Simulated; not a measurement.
# Infrared and Raman lines of InCl₃

InCl₃ in the trigonal space group R3̄c, a = 6.265 Å and c = 17.143 Å. The modes were computed with PBEsol by linear response (a plane-wave cutoff of 420 eV and 6 × 6 × 6 k-points), at the computed lattice constants. Each line is drawn with a width of 10 cm⁻¹, chosen for the plot; the lines are those of transverse modes, and the longitudinal ones of polar modes lie higher.

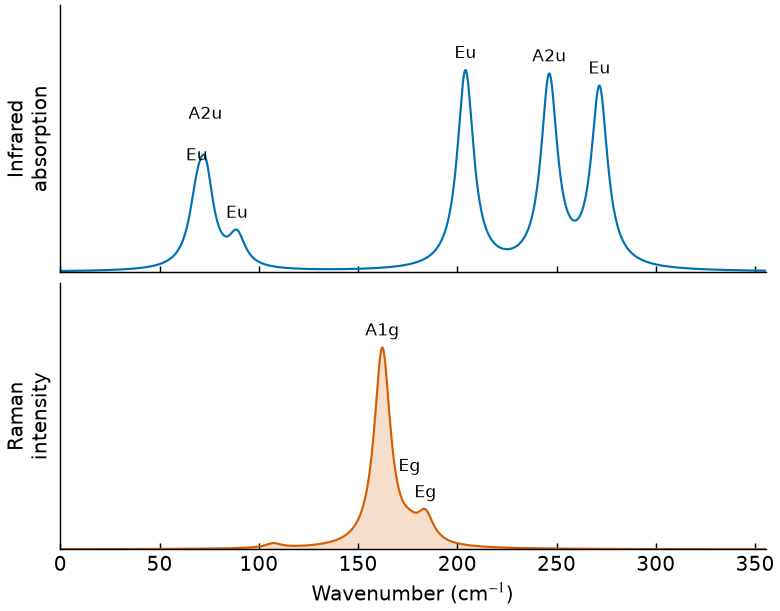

Of the 24 modes at the zone centre three are acoustic. The other 21 lie at 14 frequencies. The strongest infrared line is the Eu one at 204.1 cm⁻¹. The strongest Raman line is the A1g one at 162.2 cm⁻¹. The crystal has a centre of inversion, so no mode shows in both spectra. The modes at 114, 144, 214 and 299 cm⁻¹ have next to no strength in either spectrum.

```
frequency (cm⁻¹)  modes  symmetry  infrared (strongest = 100)  Raman (strongest = 100)
            68.8      2        Eu                          25                        0
            73.1      1       A2u                          42                        0
            89.0      2        Eu                          16                        0
           107.3      2        Eg                           0                      2.3
           114.0      1       A1u                           0                        0
           143.9      1       A2g                           0                        0
           162.2      1       A1g                           0                      100
           175.9      2        Eg                           0                      4.5
           183.9      2        Eg                           0                       14
           204.1      2        Eu                         100                        0
           213.9      1       A1u                           0                        0
           246.3      1       A2u                          95                        0
           271.6      2        Eu                          90                        0
           299.4      1       A2g                           0                        0
```

The structure was drawn up for calculations; no measured crystal of this kind stands behind it.

Run time: 8 min on 4 threads of Arm Neoverse V2, shared host (DFPT phonons and Raman tensors, PBEsol, InCl3, 8 atoms, k-mesh 6×6×6, cutoff 420 eV).
